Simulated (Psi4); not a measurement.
**SiHF3 (SMILES F[SiH](F)F): HSE06/def2-SVPD**

What is the vertical ionisation energy of SiHF3 at HSE06/def2-SVPD? 

The calculation is run with Psi4 1.11.

## (1) The structure to begin with

SiHF3: 5 atoms, total charge 0, spin state singlet. As SMILES, `F[SiH](F)F`. The coordinates come from a PBE0-D4/def2-TZVP relaxation.

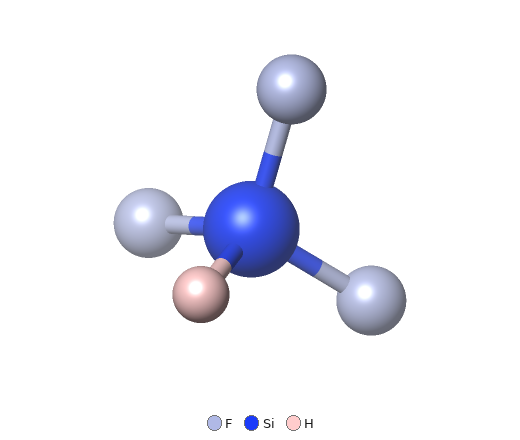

The structure, seen from a chosen angle (fluorine light blue, silicon blue, hydrogen pink).

## (2) Energy and forces at HSE06/def2-SVPD

File f3hsi.dat:

```
memory 1.6 GB

molecule molecule1 {
  0 1
  F     -0.447100    -0.082200     1.491300
  Si     0.040700     0.001700    -0.001800
  F     -0.597100     1.281400    -0.657200
  F     -0.495900    -1.263300    -0.767200
  H      1.499400     0.062400    -0.065100
  symmetry c1
}

set {
  basis                def2-SVPD
  reference            rks
  puream               true
  e_convergence        1e-09
  d_convergence        1e-08
  scf_type             pk
  dft_radial_points    99
  dft_spherical_points 590
}

energy_value, wavefunction = gradient("hse06", return_wfn=True)
oeprop(wavefunction, "WIBERG_LOWDIN_INDICES", "DIPOLE", "MAYER_INDICES", title="HSE06")
```

Launch:

```bash
$ psi4 f3hsi.dat f3hsi.out -n 1
```

f3hsi.out:

```text
[...]
  Running in c1 symmetry.
[...]
  Nuclear repulsion =  188.407850402666924
[...]
  Multiplicity = 1
[...]
  Nalpha       = 21
  Nbeta        = 21
[...]
    Number of basis functions: 101
[...]
   @RKS iter   1:  -589.01949712530256   -2.83545e-01   6.01711e-03 DIIS/ADIIS
[...]
   @RKS iter   9:  -589.13556478733710   -1.20167e-10   8.74595e-09 DIIS
[...]
    Orbital Energies [Eh]
    ---------------------
    Doubly Occupied:
       1A    -66.377235     2A    -24.795075     3A    -24.795026
       4A    -24.795008     5A     -5.444720     6A     -3.784282
       7A     -3.784281     8A     -3.780241     9A     -1.246750
      10A     -1.216979    11A     -1.216947    12A     -0.612895
      13A     -0.539208    14A     -0.539196    15A     -0.523053
      16A     -0.485533    17A     -0.485525    18A     -0.461336
      19A     -0.461318    20A     -0.444906    21A     -0.401710
[...]
  @RKS Final Energy:  -589.13556478733710
   => Energetics <=
    Nuclear Repulsion Energy =            188.4078504026669236
    One-Electron Energy =               -1193.8194536944372430
    Two-Electron Energy =                 456.6019433098638842
    DFT Exchange-Correlation Energy =     -40.3259048054306248
    Empirical Dispersion Energy =           0.0000000000000000
    VV10 Nonlocal Energy =                  0.0000000000000000
    Total Energy =                       -589.1355647873369890
[...]
  -Total Gradient:
     Atom            X                  Y                   Z
    ------   -----------------  -----------------  -----------------
       1        0.008702854430     0.001460923420    -0.025738469279
       2       -0.027501317921    -0.001134571651     0.001111281768
       3        0.011381095196    -0.022098724630     0.011332934226
       4        0.009615905323     0.021860539219     0.013255223129
       5       -0.002235423387    -0.000094651483     0.000096299240
[...]
 Multipole Moments:
 ------------------------------------------------------------------------------------
     Multipole            Electronic (a.u.)      Nuclear  (a.u.)        Total (a.u.)
 ------------------------------------------------------------------------------------
 L = 1.  Multiply by 2.5417464519 to convert [e a0] to [Debye]
 Dipole X            :         -1.7159097            2.2804039            0.5644942
 Dipole Y            :         -0.0713902            0.0949100            0.0235198
 Dipole Z            :          0.0743159           -0.0990473           -0.0247315
 Magnitude           :                                                    0.5655250
[...]
```

Run time: 23 s. Hardware: 1 thread of Intel Xeon 6975P-C (Granite Rapids), shared host; peak memory 0.75 GiB.

## (3) The doublet cation: the energy at UHSE06/def2-SVPD

File calc.py:

```python
import psi4

psi4.set_memory(1600000000)
psi4.set_num_threads(1)
psi4.core.set_output_file('f3hsi.out', False)

geom = psi4.geometry("""
1 2
F     -0.447100    -0.082200     1.491300
Si     0.040700     0.001700    -0.001800
F     -0.597100     1.281400    -0.657200
F     -0.495900    -1.263300    -0.767200
H      1.499400     0.062400    -0.065100
symmetry c1
""")

options = {'basis': 'def2-SVPD', 'reference': 'uks', 'puream': True, 'e_convergence': 1e-09, 'd_convergence': 1e-08, 'scf_type': 'pk', 'dft_radial_points': 99, 'dft_spherical_points': 590, 'maxiter': 200}
psi4.set_options(options)

E, wfn = psi4.energy('hse06', return_wfn=True)
print(f'total energy {E:.8f} hartree = {E * 27.211386:.5f} eV')
```

Launch:

```bash
$ python calc.py
```

f3hsi.out:

```text
[...]
  Running in c1 symmetry.
[...]
  Nuclear repulsion =  188.407850402666924
[...]
  Multiplicity = 2
[...]
  Nalpha       = 21
  Nbeta        = 20
[...]
    Number of basis functions: 101
[...]
   @UKS iter   1:  -588.48682993089437    2.49122e-01   5.64817e-03 ADIIS/DIIS
[...]
   @UKS iter  13:  -588.61526301488232   -4.88853e-12   5.50733e-09 DIIS
[...]
   @S^2 Observed:                7.576383210E-01
[...]
    Orbital Energies [Eh]
    ---------------------
    Alpha Occupied:
       1A    -66.691140     2A    -25.085010     3A    -25.084956
       4A    -25.084948     5A     -5.757958     6A     -4.097709
       7A     -4.095743     8A     -4.095743     9A     -1.527700
      10A     -1.497981    11A     -1.497969    12A     -0.916719
      13A     -0.826428    14A     -0.814560    15A     -0.814557
      16A     -0.760379    17A     -0.760374    18A     -0.747755
      19A     -0.735478    20A     -0.735475    21A     -0.714793
    Alpha Virtual:
      22A     -0.251040    23A     -0.251030    24A     -0.240812
      25A     -0.176851    26A     -0.114401    27A     -0.054001
[...]
  @UKS Final Energy:  -588.61526301488232
   => Energetics <=
    Nuclear Repulsion Energy =            188.4078504026669236
    One-Electron Energy =               -1181.6996188607918157
    Two-Electron Energy =                 444.6756482698270361
    DFT Exchange-Correlation Energy =     -39.9991428265845101
    Empirical Dispersion Energy =           0.0000000000000000
    VV10 Nonlocal Energy =                  0.0000000000000000
    Total Energy =                       -588.6152630148823164
[...]
 Multipole Moments:
 ------------------------------------------------------------------------------------
     Multipole            Electronic (a.u.)      Nuclear  (a.u.)        Total (a.u.)
 ------------------------------------------------------------------------------------
 L = 1.  Multiply by 2.5417464519 to convert [e a0] to [Debye]
 Dipole X            :         -0.5610055            2.2804039            1.7193983
 Dipole Y            :         -0.0233718            0.0949100            0.0715382
 Dipole Z            :          0.0243765           -0.0990473           -0.0746708
 Magnitude           :                                                    1.7225052
[...]
```

The script printed:

```text
total energy -588.61526301 hartree = -16017.03713 eV
```

Run time: 28 s. Hardware: 1 thread of Intel Xeon 6975P-C (Granite Rapids), shared host; peak memory 0.75 GiB.

## (4) Outcome

Level: HSE06/def2-SVPD.

| quantity | value |
| --- | --- |
| singlet SiHF3: total energy | -589.13556 Eh |
| singlet SiHF3: dipole moment | 1.44 D |
| singlet SiHF3: HOMO energy | -10.93 eV |
| singlet SiHF3: LUMO energy | 0.25 eV |
| singlet SiHF3: HOMO–LUMO gap | 11.18 eV |
| singlet SiHF3: largest force on an atom | 1.417 eV/Å |
| doublet cation: total energy | -588.61526 Eh |
| doublet cation: HOMO energy (highest over α and β) | -19.30 eV |
| doublet cation: LUMO energy (lowest over α and β) | -17.26 eV |
| doublet cation: ⟨S²⟩ | 0.758 |
| vertical ionisation energy (to the doublet cation) | 14.158 eV |

What this shows: The vertical ionisation energy comes to 14.16 eV (1366 kJ/mol). The largest force (singlet SiHF3) is 1.42 eV/Å: the shape isn't a stationary point for this species at this level. The negative HOMO energy of the first species, 10.93 eV, lies 3.23 eV below that difference.
